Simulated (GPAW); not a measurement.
# Where the electrons go in monolayer BAs

Monolayer BAs, with a = 3.390 Å in the plane. The map shows the electron density less that of free, spherical, neutral atoms set at the same places, in a plane through a B atom and its nearest As neighbour. It comes from a density by PBE in GPAW (a 600 eV cutoff and 9 × 9 × 1 k-points). The cell and the atoms were relaxed with PBE first. Red marks more electrons than in the free atoms, blue fewer; grey discs hide the 0.65 Å about each nucleus in or near the plane.

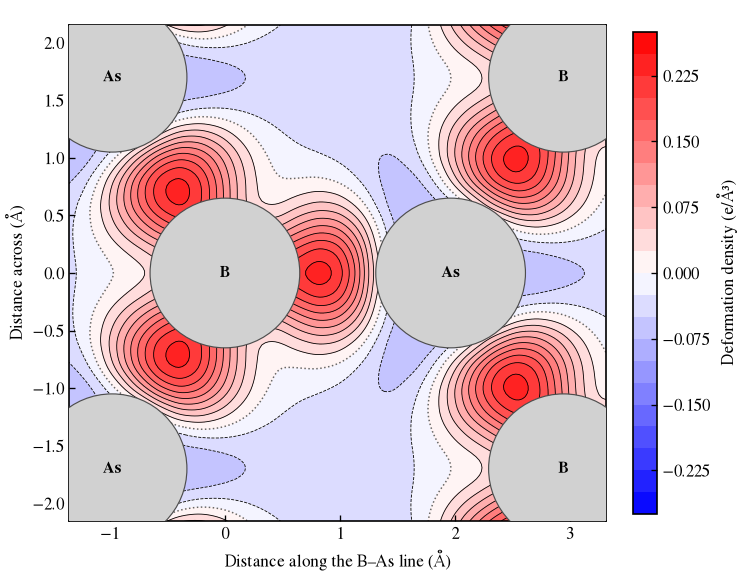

B and As are 1.96 Å apart, and the deformation density between them is highest about halfway, at 0.252 e/Å³. Such a ridge between two nuclei is what a covalent bond looks like: electrons are shared there. In the whole cell, more than half an ångström from the nuclei, the deformation density runs from −0.103 to 0.252 e/Å³.

Unless a measurement is named, the values are calculated.

Cost of the run (GPAW, SCF and density, PBE, BAs, 2 atoms, k-mesh 9×9×1, cutoff 600 eV): 7.3 s of wall time on 4 MPI ranks of Arm Neoverse N1, shared host.
